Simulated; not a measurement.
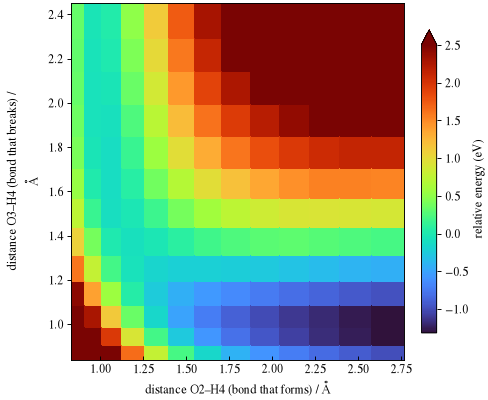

Energy landscape of the reacting system ClH₂InO₂ (fragments ClH₂InO₂ where the first distance is long, ClInO + H₂O where the second is long). The first coordinate is: distance O2–H4 (bond that forms); the second: distance O3–H4 (bond that breaks). Relaxed at each point: all other coordinates. Grid: 13 × 13 points. Points are written as (first, second). Energies are in eV, from a guessed transition structure relaxed with its forming and breaking bonds held. Energies and slopes of some neighbouring points disagree (a jump in structure or state, or too coarse a mesh). The reference is spin-restricted, so regions where a bond is pulled apart into radicals lie too high. Theory: RKS PBE-D4/def2-SVP.

Drawn: one coloured cell a grid point, one colour for all values above the top of the scale. 

### Summarise what can be read from the map.

The lowest grid point is at (2.673 Å, 0.940 Å), −1.32 eV from a guessed transition structure relaxed with its forming and breaking bonds held. It lies at the edge of the scanned range, so the true minimum may lie outside. Some other grid points that lie below all their computed neighbours, which need not make them true minima: (1.065 Å, 1.638 Å) (1.20 eV higher). The highest grid point, (0.873 Å, 0.873 Å), lies 6.68 eV above the lowest.

The values on the grid:

| second ↓, first → | 0.873 | 0.954 | 1.065 | 1.191 | 1.329 | 1.476 | 1.630 | 1.791 | 1.957 | 2.129 | 2.306 | 2.487 | 2.673 |
| --- | --- | --- | --- | --- | --- | --- | --- | --- | --- | --- | --- | --- | --- |
| 2.373 | 0.33 | −0.03 | 0.04 | 0.49 | 1.11 | 1.74 | 2.29 | 2.73 | 3.08 | 3.34 | 3.54 | 3.69 | 3.84 |
| 2.218 | 0.32 | −0.05 | 0.00 | 0.42 | 1.00 | 1.60 | 2.11 | 2.52 | 2.83 | 3.08 | 3.26 | 3.48 | 3.51 |
| 2.067 | 0.33 | −0.06 | −0.04 | 0.34 | 0.88 | 1.42 | 1.88 | 2.26 | 2.55 | 2.76 | 2.92 | 3.09 | 3.12 |
| 1.920 | 0.36 | −0.06 | −0.08 | 0.25 | 0.73 | 1.21 | 1.62 | 1.95 | 2.21 | 2.39 | 2.53 | 2.64 | 2.65 |
| 1.777 | 0.41 | −0.04 | −0.11 | 0.15 | 0.56 | 0.97 | 1.32 | 1.60 | 1.81 | 1.96 | 2.07 | 2.13 | 2.12 |
| 1.638 | 0.53 | 0.02 | −0.12 | 0.06 | 0.37 | 0.70 | 0.97 | 1.19 | 1.35 | 1.47 | 1.54 | 1.54 | 1.53 |
| 1.504 | 0.73 | 0.15 | −0.09 | −0.03 | 0.17 | 0.39 | 0.59 | 0.74 | 0.84 | 0.91 | 0.92 | 0.91 | 0.88 |
| 1.375 | 1.07 | 0.39 | 0.00 | −0.08 | −0.02 | 0.08 | 0.18 | 0.25 | 0.29 | 0.30 | 0.27 | 0.24 | 0.21 |
| 1.253 | 1.61 | 0.77 | 0.20 | −0.08 | −0.18 | −0.21 | −0.22 | −0.23 | −0.26 | −0.30 | −0.35 | −0.39 | −0.43 |
| 1.138 | 2.43 | 1.38 | 0.55 | 0.05 | −0.25 | −0.44 | −0.56 | −0.66 | −0.74 | −0.81 | −0.88 | −0.93 | −0.98 |
| 1.033 | 3.59 | 2.27 | 1.13 | 0.35 | −0.16 | −0.50 | −0.73 | −0.89 | −1.01 | −1.11 | −1.19 | −1.26 | −1.32 |
| 0.940 | 5.09 | 3.45 | 1.96 | 0.91 | 0.20 | −0.27 | −0.58 | −0.80 | −0.96 | −1.08 | −1.17 | −1.25 | −1.32 |
| 0.873 | 5.36 | 4.69 | 2.92 | 1.64 | 0.78 | 0.21 | −0.16 | −0.42 | −0.60 | −0.73 | −0.84 | −0.92 | −1.00 |

Time for the 169 points that were run: 26 min on 1 thread of Arm Neoverse V2, with other jobs on the host.
